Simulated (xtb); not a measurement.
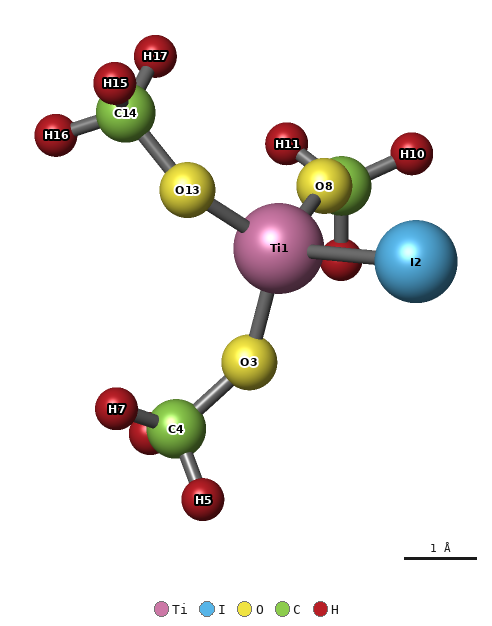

Figure 1. The input geometry (ball-and-stick view, seen at a tilt; atoms are numbered from 1 in the order of the input). Sticks mark near contacts.

## C₃H₉IO₃Ti: molecular dynamics (part 1 of 2)

System: C₃H₉IO₃Ti (TiI(OMe)3), SMILES C[O][Ti]([I])([O]C)[O]C.
Method: GFN2-xTB (xtb 6.7.1).

The geometry was optimised with GFN2-xTB.

**Log**
```
* xtb version 6.7.1
   ID    Z sym.   atoms
    1   22 ti     1
    2   53 i      2
    3    8 o      3, 8, 13
    4    6 c      4, 9, 14
    5    1 h      5-7, 10-12, 15-17

           -------------------------------------------------
          |                Calculation Setup                |
           -------------------------------------------------

          program call               : xtb coord --md --input detailed.inp
          coordinate file            : coord
          omp threads                :                     1

molecular fragmentation (1/2 indicates fragments):
11111111111222222
# atoms in fragment 1/2:    11     6
 fragment masses (1/2) :      235.83       32.04
CMA distance (Bohr)    :   5.824
constraining FC (au)   :  0.0500

           -------------------------------------------------
          |                 G F N 2 - x T B                 |
           -------------------------------------------------

      * Hamiltonian:
        H0-scaling (s, p, d)           1.850000    2.230000    2.230000
        zeta-weighting                 0.500000
      * Dispersion:
        s8                             2.700000
        a1                             0.520000
        a2                             5.000000
        s9                             5.000000
      * Repulsion:
        kExp                           1.500000    1.000000
        rExp                           1.000000
      * Coulomb:
        alpha                          2.000000
        third order                    shell-resolved
        anisotropic                    true
        a3                             3.000000
        a5                             4.000000
        cn-shift                       1.200000
        cn-exp                         4.000000
        max-rad                        5.000000

          ...................................................
          :                      SETUP                      :
          :.................................................:
          :  # basis functions                  53          :
          :  # atomic orbitals                  51          :
          :  # shells                           27          :
          :  # electrons                        50          :
          :  max. iterations                   250          :
          :  Hamiltonian                  GFN2-xTB          :
          :  restarted?                      false          :
          :  GBSA solvation                  false          :
          :  PC potential                    false          :
          :  electronic temp.          300.0000000     K    :
          :  accuracy                    1.0000000          :
          :  -> integral cutoff          0.2500000E+02      :
          :  -> integral neglect         0.1000000E-07      :
          :  -> SCF convergence          0.1000000E-05 Eh   :
          :  -> wf. convergence          0.1000000E-03 e    :
          :  Broyden damping             0.4000000          :
          :  net charge                          0          :
          :  unpaired electrons                  0          :
          ...................................................

 iter      E             dE          RMSdq      gap      omega  full diag
   1    -28.8211891 -0.288212E+02  0.921E+00    2.30       0.0  T
   2    -29.0345651 -0.213376E+00  0.410E+00    4.93       1.0  T
   3    -29.0643861 -0.298210E-01  0.242E+00    4.06       1.0  T
   4    -29.0640449  0.341199E-03  0.105E+00    3.72       1.0  T
   5    -29.0635984  0.446548E-03  0.803E-01    4.22       1.0  T
   6    -29.0658900 -0.229167E-02  0.501E-01    4.14       1.0  T
   7    -29.0675937 -0.170365E-02  0.111E-01    4.01       1.0  T
   8    -29.0676317 -0.380012E-04  0.236E-02    3.99       1.0  T
   9    -29.0676336 -0.191366E-05  0.933E-03    3.99       2.6  T
  10    -29.0676339 -0.313532E-06  0.506E-03    3.99       4.8  T
  11    -29.0676340 -0.101106E-06  0.164E-03    3.99      14.8  T
  12    -29.0676340 -0.500770E-08  0.326E-04    3.99      74.3  T
  13    -29.0676340 -0.257288E-10  0.999E-05    3.99     242.9  T

   *** convergence criteria satisfied after 13 iterations ***

         #    Occupation            Energy/Eh            Energy/eV
      -------------------------------------------------------------
         1        2.0000           -0.7547048             -20.5366
       ...           ...                  ...                  ...
        19        2.0000           -0.4376507             -11.9091
        20        2.0000           -0.4369286             -11.8894
        21        2.0000           -0.4332396             -11.7890
        22        2.0000           -0.4332056             -11.7881
        23        2.0000           -0.4195179             -11.4157
        24        2.0000           -0.4057437             -11.0408
        25        2.0000           -0.4057401             -11.0407 (HOMO)
        26                         -0.2591551              -7.0520 (LUMO)
        27                         -0.2590838              -7.0500
        28                         -0.2561022              -6.9689
        29                         -0.2021832              -5.5017
        30                         -0.2020883              -5.4991
       ...                                ...                  ...
        51                          1.4938538              40.6498
      -------------------------------------------------------------
                  HL-Gap            0.1465850 Eh            3.9888 eV
             Fermi-level           -0.3324476 Eh           -9.0464 eV

 SCC (total)                   0 d,  0 h,  0 min,  0.041 sec
 SCC setup                      ...        0 min,  0.000 sec (  0.493%)
 Dispersion                     ...        0 min,  0.000 sec (  0.398%)
 classical contributions        ...        0 min,  0.000 sec (  0.106%)
 integral evaluation            ...        0 min,  0.004 sec ( 10.125%)
 iterations                     ...        0 min,  0.025 sec ( 61.483%)
 molecular gradient             ...        0 min,  0.011 sec ( 26.759%)
 printout                       ...        0 min,  0.000 sec (  0.570%)

         :::::::::::::::::::::::::::::::::::::::::::::::::::::
         ::                     SUMMARY                     ::
         :::::::::::::::::::::::::::::::::::::::::::::::::::::
         :: total energy             -28.841263511441 Eh    ::
         :: gradient norm              0.000039436168 Eh/a0 ::
         :: HOMO-LUMO gap              3.988781135127 eV    ::
         ::.................................................::
         :: SCC energy               -29.067527650131 Eh    ::
         :: -> isotropic ES            0.101455170814 Eh    ::
         :: -> anisotropic ES         -0.009860899272 Eh    ::
         :: -> anisotropic XC         -0.017769271399 Eh    ::
         :: -> dispersion             -0.011352475831 Eh    ::
         :: repulsion energy           0.226264138690 Eh    ::
         :: add. restraining           0.000000000000 Eh    ::
         :: total charge               0.000000000000 e     ::
         :::::::::::::::::::::::::::::::::::::::::::::::::::::

           -------------------------------------------------
          |                Property Printout                |
           -------------------------------------------------

    * Orbital Energies and Occupations

         #    Occupation            Energy/Eh            Energy/eV
      -------------------------------------------------------------
         1        2.0000           -0.7547048             -20.5366
       ...           ...                  ...                  ...
        13        2.0000           -0.5431638             -14.7802
        14        2.0000           -0.5399829             -14.6937
        15        2.0000           -0.5379430             -14.6382
        16        2.0000           -0.5379235             -14.6376
        17        2.0000           -0.4406240             -11.9900
        18        2.0000           -0.4376814             -11.9099
        19        2.0000           -0.4376507             -11.9091
        20        2.0000           -0.4369286             -11.8894
        21        2.0000           -0.4332396             -11.7890
        22        2.0000           -0.4332056             -11.7881
        23        2.0000           -0.4195179             -11.4157
        24        2.0000           -0.4057437             -11.0408
        25        2.0000           -0.4057401             -11.0407 (HOMO)
        26                         -0.2591551              -7.0520 (LUMO)
        27                         -0.2590838              -7.0500
        28                         -0.2561022              -6.9689
        29                         -0.2021832              -5.5017
        30                         -0.2020883              -5.4991
        31                         -0.0137315              -0.3737
        32                          0.0531689               1.4468
        33                          0.0531716               1.4469
        34                          0.0734404               1.9984
        35                          0.0734646               1.9991
        36                          0.0852874               2.3208
       ...                                ...                  ...
        51                          1.4938538              40.6498
      -------------------------------------------------------------
                  HL-Gap            0.1465850 Eh            3.9888 eV
             Fermi-level           -0.3324476 Eh           -9.0464 eV

     #   Z          covCN         q      C6AA      α(0)
     1  22 ti       3.240     0.965   103.606    24.855
     2  53 i        0.819    -0.247   390.234    34.102
     3   8 o        1.579    -0.463    22.169     6.354
     4   6 c        3.701     0.074    19.488     6.313
     5   1 h        0.923     0.055     2.258     2.350
     6   1 h        0.923     0.046     2.374     2.410
     7   1 h        0.923     0.049     2.332     2.388
     8   8 o        1.579    -0.464    22.170     6.354
     9   6 c        3.701     0.074    19.488     6.312
    10   1 h        0.923     0.055     2.258     2.350
    11   1 h        0.923     0.046     2.374     2.409
    12   1 h        0.923     0.049     2.332     2.388
    13   8 o        1.579    -0.464    22.170     6.354
    14   6 c        3.701     0.074    19.488     6.313
    15   1 h        0.923     0.055     2.259     2.350
    16   1 h        0.923     0.046     2.375     2.410
    17   1 h        0.923     0.049     2.333     2.389

 Mol. C6AA /au·bohr⁶  :       4865.949047
 Mol. C8AA /au·bohr⁸  :     223025.700919
 Mol. α(0) /au        :        118.399495

Wiberg/Mayer (AO) data.
largest (>0.10) Wiberg bond orders for each atom

 ---------------------------------------------------------------------------
     #   Z sym  total        # sym  WBO       # sym  WBO       # sym  WBO
 ---------------------------------------------------------------------------
     1  22 ti   4.705 --     3 o    1.054     8 o    1.054    13 o    1.053
                             2 i    1.013
     2  53 i    1.137 --     1 ti   1.013
     3   8 o    2.184 --     1 ti   1.054     4 c    0.999
     4   6 c    3.960 --     3 o    0.999     5 h    0.961     6 h    0.956
                             7 h    0.941
     5   1 h    0.997 --     4 c    0.961
     6   1 h    0.998 --     4 c    0.956
     7   1 h    0.998 --     4 c    0.941
     8   8 o    2.184 --     1 ti   1.054     9 c    0.999
     9   6 c    3.960 --     8 o    0.999    10 h    0.961    11 h    0.957
                            12 h    0.941
    10   1 h    0.997 --     9 c    0.961
    11   1 h    0.998 --     9 c    0.957
    12   1 h    0.998 --     9 c    0.941
    13   8 o    2.184 --     1 ti   1.053    14 c    0.999
    14   6 c    3.960 --    13 o    0.999    15 h    0.961    16 h    0.956
                            17 h    0.941
    15   1 h    0.997 --    14 c    0.961
    16   1 h    0.998 --    14 c    0.956
    17   1 h    0.998 --    14 c    0.941
 ---------------------------------------------------------------------------

Topologies differ in total number of bonds
Writing topology from bond orders to xtbtopo.mol
```

Timing: the xtb run behind this (17 atoms in its input) took 53 s on one thread of Intel Xeon at 2.5 GHz (Skylake/Cascade Lake). The command was `xtb coord --md --input detailed.inp > xtb.out 2> xtb.err`. The host was shared with other jobs.
